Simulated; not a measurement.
## Electronic structure of H₅OPSi···NH₃ in real space

```xyz
12

Si   -0.7492    1.1068    0.2206
N     0.6312   -2.2314    0.5927
H    -1.7953    0.0502    0.1615
H    -1.4068    2.4461    0.3397
O     0.1626    0.7474    1.5764
H     1.2642   -2.0457   -0.1835
P     0.5782    1.2056   -1.6095
H    -0.2957   -2.3512    0.1875
H     0.5945   -1.3811    1.1560
H     0.8884    1.3457    1.7822
H    -0.5337    1.3227   -2.5001
H     0.6615   -0.2151   -1.7235
```

Method: RKS PBE0-D4/def2-SVP.

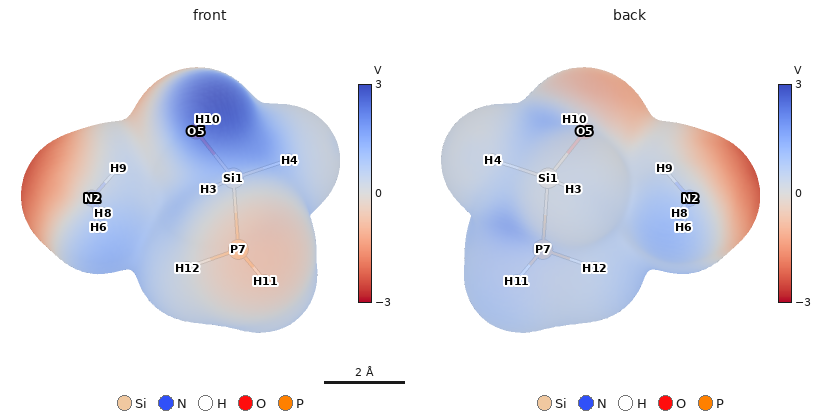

Figure 1. The molecular electrostatic potential painted on the density surface at 0.002 e/bohr³, seen from the front and from behind; red is negative and blue positive.

Which sites attract a positive test charge, and which a negative one?

A positive charge is drawn to the negative regions and a negative charge to the positive ones. The most negative region (about −2.2 V) lies over N2, the most positive (about +2.8 V) over H10. N2 is a likely acceptor of a hydrogen bond.

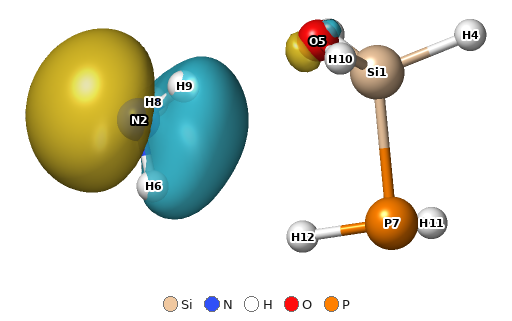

Figure 2. The HOMO at ±0.1 Å⁻³ᐟ² (yellow and cyan are the two phases), seen at a tilt.

Where does this orbital lie, and at what energy?

It lies mainly on N2 (about 80 %); largely a lone pair of N2. Its energy is −7.02 eV.

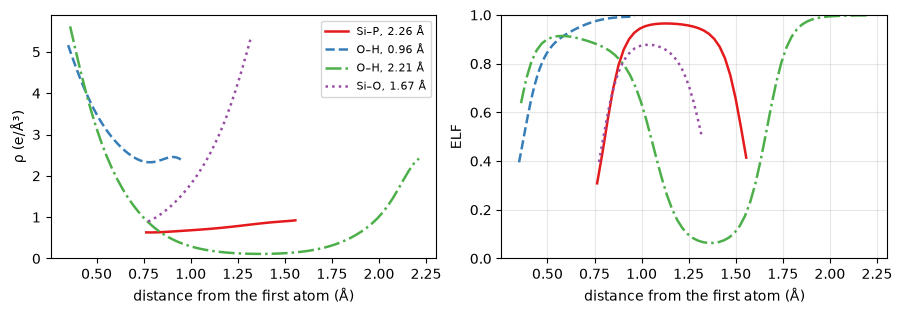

Figure 3. Total electron density and ELF along straight lines between neighbouring atoms. The curves leave out the atomic cores.

Compare the contacts.

Si–P (2.26 Å): ρ is about 0.73 e/Å³ halfway, with its minimum of 0.63 e/Å³ about 0.8 Å from Si; the ELF peaks at about 0.95 between the atoms, as expected for localised, covalent bonding.
O–H (0.96 Å): the density is about 3.7 e/Å³ at the midpoint; the ELF climbs to about 1 towards the hydrogen, as it does in any bond to H: an ordinary covalent bond to hydrogen.
O5···H9 (2.21 Å): the density falls to about 0.11 e/Å³ on the way; the ELF dips to about 0.05 between them; by its geometry a hydrogen bond between the two molecules, with no shared pair.
Si–O (1.67 Å): ρ at the midpoint is about 1.1 e/Å³; the ELF peaks at about 0.90 between the atoms (a shared but strongly polarised pair).

The PBE0-D4/def2-SVP relaxation behind this (12 atoms in its input) took 52 s of wall time on 2 threads of Intel Xeon 6975P-C (Granite Rapids), with a peak memory of 0.25 GiB. Command: `dft run input.yaml --threads 2 --pin off --max-ram 3072MiB --backend cpu --events-out ev --progress --plain --runs-dir out`. The host was shared, so the time is rough. The program was a development build.
